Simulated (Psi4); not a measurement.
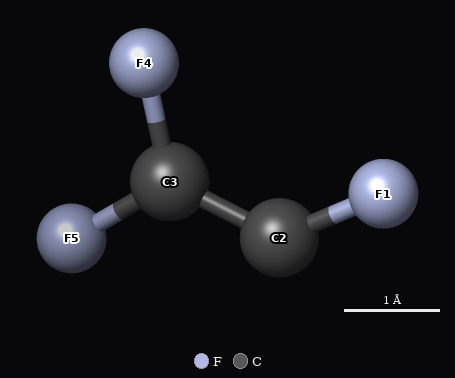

Fig. 1: The structure (ball-and-stick view, seen at a tilt; atoms are numbered from 1 in the order of the input).

**Single-point calculation of C$_{2}$F$_{3}$ (charge +1)**

- system: C$_{2}$F$_{3}$, charge +1
- method: B2PLYP/aug-cc-pVDZ, RKS (Psi4 1.11)

The geometry is that of the parent species in another charge or spin state. The geometry comes from this level: PBE0-D4/def2-TZVP.

**Input (run.py)**
```python
import psi4

psi4.set_memory('2200 MB')
psi4.set_num_threads(1)
psi4.set_output_file('output.dat', False)

with open('c2f3.xyz') as f:
    atoms = ''.join(f.readlines()[2:])
m = psi4.geometry('1 1\n' + atoms + 'symmetry c1\nno_reorient\nno_com')

psi4.set_options({
    'puream': True,
    'e_convergence': 1e-09,
    'd_convergence': 1e-08,
    'scf_type': 'pk',
    'dft_radial_points': 99,
    'dft_spherical_points': 590,
    'num_frozen_docc': 5,
})

energy_value, wavefunction = psi4.energy("b2plyp/aug-cc-pVDZ", molecule=m, return_wfn=True)
print(f'total energy {energy_value:.8f} hartree = {energy_value * 27.211386:.5f} eV')
for k, v in sorted(psi4.core.scalar_variables().items()):
    print(f'{k:45s} {v:18.10f}')
```

**File c2f3.xyz**
```
5
C2F3
F      0.577720    -1.033470     1.511080
C      0.506940     0.038840     0.785720
C     -0.126500     0.247860    -0.343200
F     -0.848620    -0.650470    -0.980670
F     -0.109540     1.397240    -0.972920
```

Machine: 1 thread of Intel Xeon @ 2.50GHz (Skylake/Cascade Lake), 176 GiB of memory available, shared host.

Launched with:
```bash
python run.py
```

**Log**
```
Psi4 1.11 release

   => Loading Basis Set <=

    Name: AUG-CC-PVDZ
    Role: ORBITAL
    Keyword: BASIS

         ---------------------------------------------------------
                                   SCF
                              RKS Reference
                        1 Threads,   2098 MiB Core
         ---------------------------------------------------------

  ==> Geometry <==

    Molecular point group: c1
    Full point group: C1

    Geometry (in Angstrom), charge = 1, multiplicity = 1:

       Center              X                  Y                   Z               Mass
    ------------   -----------------  -----------------  -----------------  -----------------
         F            0.577720000000    -1.033470000000     1.511080000000    18.998403162730
         C            0.506940000000     0.038840000000     0.785720000000    12.000000000000
         C           -0.126500000000     0.247860000000    -0.343200000000    12.000000000000
         F           -0.848620000000    -0.650470000000    -0.980670000000    18.998403162730
         F           -0.109540000000     1.397240000000    -0.972920000000    18.998403162730

  Running in c1 symmetry.

  Rotational constants: A =      0.37768  B =      0.12625  C =      0.09462 [cm^-1]
  Rotational constants: A =  11322.45414  B =   3784.95254  C =   2836.68485 [MHz]
  Nuclear repulsion =  163.403943792540275

  Charge       = 1
  Multiplicity = 1
  Electrons    = 38
  Nalpha       = 19
  Nbeta        = 19

  ==> Algorithm <==

  SCF Algorithm Type is PK.
  DIIS enabled.
  MOM disabled.
  Fractional occupation disabled.
  Guess Type is SAD.
  Energy threshold   = 1.00e-09
  Density threshold  = 1.00e-08
  Integral threshold = 1.00e-12

  ==> Primary Basis <==

  Basis Set: AUG-CC-PVDZ
    Blend: AUG-CC-PVDZ
    Number of shells: 45
    Number of basis functions: 115
    Number of Cartesian functions: 125
    Spherical Harmonics?: true
    Max angular momentum: 2

  ==> DFT Potential <==

   => LibXC <=

    Version 7.1.2

   => Composite Functional: B2PLYP <=

    B2PLYP Double Hybrid Exchange-Correlation Functional

    Deriv               =              1
    GGA                 =           TRUE
    Meta                =          FALSE

    Exchange Hybrid     =           TRUE
    MP2 Hybrid          =           TRUE

   => Exchange Functionals <=

    0.4700     XC_GGA_X_B88

   => Exact (HF) Exchange <=

    0.5300               HF

   => Correlation Functionals <=

    0.7300     XC_GGA_C_LYP

   => MP2 Correlation <=

    0.2700       MP2

   => LibXC Density Thresholds  <==

    XC_GGA_C_LYP:  1.00E-14
    XC_GGA_X_B88:  1.00E-15

   => Molecular Quadrature <=

    Radial Scheme          =       TREUTLER
    Pruning Scheme         =           NONE
    Nuclear Scheme         =       TREUTLER

    Blocking Scheme        =         OCTREE
    BS radius alpha        =              1
    Pruning alpha          =              1
    Radial Points          =             99
    Spherical Points       =            590
    Total Points           =         284364
    Total Blocks           =           2124
    Max Points             =            256
    Max Functions          =            115
    Weights Tolerance      =       1.00E-15

  ==> Integral Setup <==

  Using in-core PK algorithm.
   Calculation information:
      Number of atoms:                   5
      Number of AO shells:              45
      Number of primitives:            125
      Number of atomic orbitals:       125
      Number of basis functions:       115

      Integral cutoff                 1.00e-12
      Number of threads:                 1

  Performing in-core PK
  Using 44495570 doubles for integral storage.
  We computed 515743 shell quartets total.
  Whereas there are 536130 unique shell quartets.

  ==> DiskJK: Disk-Based J/K Matrices <==

    J tasked:                  Yes
    K tasked:                  Yes
    wK tasked:                  No
    Memory [MiB]:             1334
    Schwarz Cutoff:          1E-12

  Cached 25.0% of DFT collocation blocks in 0.208 [GiB].

  Minimum eigenvalue in the overlap matrix is 1.1975616179E-04.
  Reciprocal condition number of the overlap matrix is 1.6802710943E-05.
    Using symmetric orthogonalization.

  ==> Pre-Iterations <==

  SCF Guess: Superposition of Atomic Densities via on-the-fly atomic UHF (no occupation information).

   -------------------------
    Irrep   Nso     Nmo
   -------------------------
     A        115     115
   -------------------------
    Total     115     115
   -------------------------

  ==> Iterations <==

                        Total Energy        Delta E     RMS |[F,P]|

   @RKS iter SAD:  -374.67156045377021   -3.74672e+02   0.00000e+00
   @RKS iter   1:  -374.59228137677064    7.92791e-02   3.17475e-03 DIIS/ADIIS
   @RKS iter   2:  -374.58700336481712    5.27801e-03   3.68057e-03 DIIS/ADIIS
   @RKS iter   3:  -374.65411554209629   -6.71122e-02   5.18041e-04 DIIS/ADIIS
   @RKS iter   4:  -374.65525471214130   -1.13917e-03   2.32220e-04 DIIS/ADIIS
   @RKS iter   5:  -374.65552543937770   -2.70727e-04   8.45804e-05 DIIS
   @RKS iter   6:  -374.65557414121167   -4.87018e-05   1.90145e-05 DIIS
   @RKS iter   7:  -374.65557804874413   -3.90753e-06   1.06316e-05 DIIS
   @RKS iter   8:  -374.65557892018859   -8.71444e-07   2.63112e-06 DIIS
   @RKS iter   9:  -374.65557900581013   -8.56215e-08   8.31059e-07 DIIS
   @RKS iter  10:  -374.65557901243596   -6.62584e-09   3.82258e-07 DIIS
   @RKS iter  11:  -374.65557901375666   -1.32070e-09   6.99652e-08 DIIS
   @RKS iter  12:  -374.65557901396443   -2.07763e-10   3.81034e-08 DIIS
   @RKS iter  13:  -374.65557901411455   -1.50123e-10   3.52775e-08 DIIS
   @RKS iter  14:  -374.65557901428235   -1.67802e-10   3.48460e-08 DIIS
   @RKS iter  15:  -374.65557901461563   -3.33273e-10   3.44009e-08 DIIS
   @RKS iter  16:  -374.65557901571094   -1.09532e-09   3.27242e-08 DIIS
   @RKS iter  17:  -374.65557902129325   -5.58231e-09   2.07870e-08 DIIS
   @RKS iter  18:  -374.65557902414446   -2.85121e-09   1.22111e-08 DIIS
   @RKS iter  19:  -374.65557902433676   -1.92301e-10   3.14997e-09 DIIS
  Energy and wave function converged.

  ==> Post-Iterations <==

   Electrons on quadrature grid:
      Ntotal   =   38.0000000508 ; deviation = 5.084e-08

    Orbital Energies [Eh]
    ---------------------

    Doubly Occupied:

       1A    -25.808533     2A    -25.724529     3A    -25.703254
       4A    -11.168020     5A    -11.165777     6A     -1.796873
       7A     -1.754641     8A     -1.691441     9A     -1.253104
      10A     -1.057184    11A     -1.005561    12A     -0.963519
      13A     -0.949257    14A     -0.911229    15A     -0.900673
      16A     -0.836449    17A     -0.822125    18A     -0.803908
      19A     -0.651381

    Virtual:

      20A     -0.471276    21A     -0.222663    22A     -0.181842
      23A     -0.138196    24A     -0.101315    25A     -0.096717
      26A     -0.068960    27A     -0.052612    28A     -0.044741
      29A     -0.042837    30A     -0.013234    31A      0.015398
      32A      0.021482    33A      0.043262    34A      0.059351
      35A      0.076947    36A      0.092022    37A      0.106810
      38A      0.117225    39A      0.128556    40A      0.133930
      41A      0.141015    42A      0.156105    43A      0.173001
      44A      0.174027    45A      0.213005    46A      0.260768
      47A      0.260894    48A      0.277967    49A      0.316799
      50A      0.330458    51A      0.368325    52A      0.378448
      53A      0.381046    54A      0.466848    55A      0.496669
      56A      0.545140    57A      0.583639    58A      0.627514
      59A      0.679811    60A      0.704726    61A      0.729239
      62A      0.846658    63A      0.947285    64A      0.979261
      65A      1.007804    66A      1.036427    67A      1.040055
      68A      1.076352    69A      1.088165    70A      1.105829
      71A      1.107800    72A      1.162904    73A      1.168208
      74A      1.231933    75A      1.252190    76A      1.274643
      77A      1.294171    78A      1.336000    79A      1.349814
      80A      1.370975    81A      1.428048    82A      1.449114
      83A      1.469839    84A      1.543701    85A      1.568668
      86A      1.592773    87A      1.624180    88A      1.719620
      89A      1.835887    90A      1.863030    91A      1.933424
      92A      2.001317    93A      2.030727    94A      2.107549
      95A      2.246188    96A      2.432737    97A      2.461562
      98A      2.948509    99A      2.985744   100A      3.362323
     101A      4.293931   102A      4.300831   103A      4.364325
     104A      4.367996   105A      4.383462   106A      4.390566
     107A      4.408765   108A      4.433048   109A      4.437814
     110A      4.450176   111A      4.462491   112A      4.470114
     113A      4.551054   114A      4.585478   115A      4.691010

    Final Occupation by Irrep:
              A
    DOCC [    19 ]
    NA   [    19 ]
    NB   [    19 ]

  @RKS Final Energy:  -374.65557902433676

   => Energetics <=

    Nuclear Repulsion Energy =            163.4039437925402751
    One-Electron Energy =                -831.8299498741378102
    Two-Electron Energy =                 313.7296023846395769
    DFT Exchange-Correlation Energy =     -19.9591753273788370
    Empirical Dispersion Energy =           0.0000000000000000
    VV10 Nonlocal Energy =                  0.0000000000000000
    Total Energy =                       -374.6555790243367596

Computation Completed

Properties will be evaluated at   0.000000,   0.000000,   0.000000 [a0]

Properties computed using the SCF density matrix

 Multipole Moments:

 ------------------------------------------------------------------------------------
     Multipole            Electronic (a.u.)      Nuclear  (a.u.)        Total (a.u.)
 ------------------------------------------------------------------------------------

 L = 1.  Multiply by 2.5417464519 to convert [e a0] to [Debye]
 Dipole X            :          2.8203935           -2.1567822            0.6636113
 Dipole Y            :          1.7492090           -1.6253534            0.1238555
 Dipole Z            :          3.4926429           -2.5085547            0.9840881
 Magnitude           :                                                    1.1933774

 ------------------------------------------------------------------------------------

	total time  =         39 seconds =       0.65 minutes

   => Loading Basis Set <=

    Name: (AUG-CC-PVDZ AUX)
    Role: RIFIT
    Keyword: DF_BASIS_MP2

	 --------------------------------------------------------
	                          DF-MP2
	      2nd-Order Density-Fitted Moller-Plesset Theory
	              RMP2 Wavefunction,   1 Threads

	 --------------------------------------------------------

   => Auxiliary Basis Set <=

  Basis Set: (AUG-CC-PVDZ AUX)
    Blend: AUG-CC-PVDZ-RI
    Number of shells: 110
    Number of basis functions: 360
    Number of Cartesian functions: 430
    Spherical Harmonics?: true
    Max angular momentum: 3

	 --------------------------------------------------------
	                 NBF =   115, NAUX =   360
	 --------------------------------------------------------
	   CLASS    FOCC     OCC    AOCC    AVIR     VIR    FVIR
	   PAIRS       5      19      14      96      96       0
	 --------------------------------------------------------

	-----------------------------------------------------------
	 ==================> DF-MP2 Energies <====================
	-----------------------------------------------------------
	 Reference Energy          =    -374.6555790243367596 [Eh]
	 Singles Energy            =      -0.0000000000000000 [Eh]
	 Same-Spin Energy          =      -0.2862753494361155 [Eh]
	 Opposite-Spin Energy      =      -0.7568108046690537 [Eh]
	 Correlation Energy        =      -1.0430861541051692 [Eh]
	 Total Energy              =    -375.6986651784419564 [Eh]
	-----------------------------------------------------------
	 ================> DF-SCS-MP2 Energies <==================
	-----------------------------------------------------------
	 SCS Same-Spin Scale       =       0.3333333333333333 [-]
	 SCS Opposite-Spin Scale   =       1.2000000000000000 [-]
	 SCS Same-Spin Energy      =      -0.0954251164787052 [Eh]
	 SCS Opposite-Spin Energy  =      -0.9081729656028644 [Eh]
	 SCS Correlation Energy    =      -1.0035980820815695 [Eh]
	 SCS Total Energy          =    -375.6591771064183263 [Eh]
	-----------------------------------------------------------

    B2PLYP Energy Summary
    ---------------------
    DFT Reference Energy                  =  -374.6555790243367596
    Scaled MP2 Correlation                =    -0.2816332616083957
    @Final double-hybrid DFT total energy =  -374.9372122859451792

	total time  =          1 seconds =       0.02 minutes
```

**Standard output**
```
total energy -374.93721229 hartree = -10202.56121 eV
B2PLYP DOUBLE-HYBRID CORRECTION ENERGY             -0.2816332616
B2PLYP TOTAL ENERGY                              -374.9372122859
CURRENT ENERGY                                   -374.9372122859
CURRENT REFERENCE ENERGY                         -374.6555790243
DD SOLVATION ENERGY                                 0.0000000000
DFT FUNCTIONAL TOTAL ENERGY                      -374.6555790243
DFT TOTAL ENERGY                                 -374.9372122859
DFT VV10 ENERGY                                     0.0000000000
DFT XC ENERGY                                     -19.9591753274
DOUBLE-HYBRID CORRECTION ENERGY                    -0.2816332616
GRID ELECTRONS ALPHA                               19.0000000254
GRID ELECTRONS BETA                                19.0000000254
GRID ELECTRONS TOTAL                               38.0000000508
NUCLEAR REPULSION ENERGY                          163.4039437925
ONE-ELECTRON ENERGY                              -831.8299498741
PCM POLARIZATION ENERGY                             0.0000000000
PE ENERGY                                           0.0000000000
SCF ITERATION ENERGY                             -374.6555790243
SCF ITERATIONS                                     19.0000000000
SCF TOTAL ENERGY                                 -374.6555790243
TWO-ELECTRON ENERGY                               313.7296023846
XC GRID RADIAL POINTS                              99.0000000000
XC GRID SPHERICAL POINTS                          590.0000000000
XC GRID TOTAL POINTS                           284364.0000000000
```

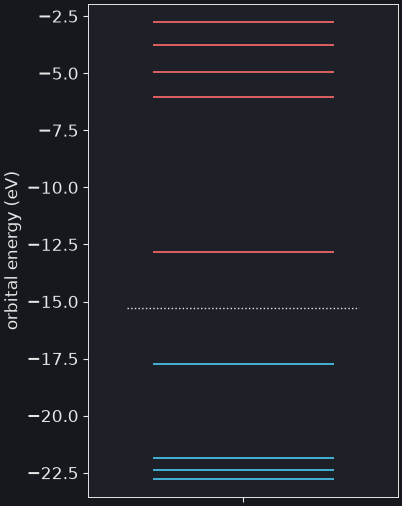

Fig. 2: Orbital energies near the frontier; the dotted line parts filled from empty levels, and levels within 0.02 eV of each other stand side by side. Highest filled −17.73 eV, lowest empty −12.82 eV, 4.91 eV apart.

**Results in brief**

```json
{"quantity": "outcome", "value": "converged"}
{"quantity": "total energy", "value": "−374.937212 hartree"}
{"quantity": "SCF energy", "value": "−374.655579 hartree"}
{"quantity": "basis functions", "value": "115"}
{"quantity": "HOMO", "value": "−17.72 eV"}
{"quantity": "LUMO", "value": "−12.82 eV"}
{"quantity": "wall time", "value": "41 s"}
{"quantity": "peak memory", "value": "0.78 GiB"}
```
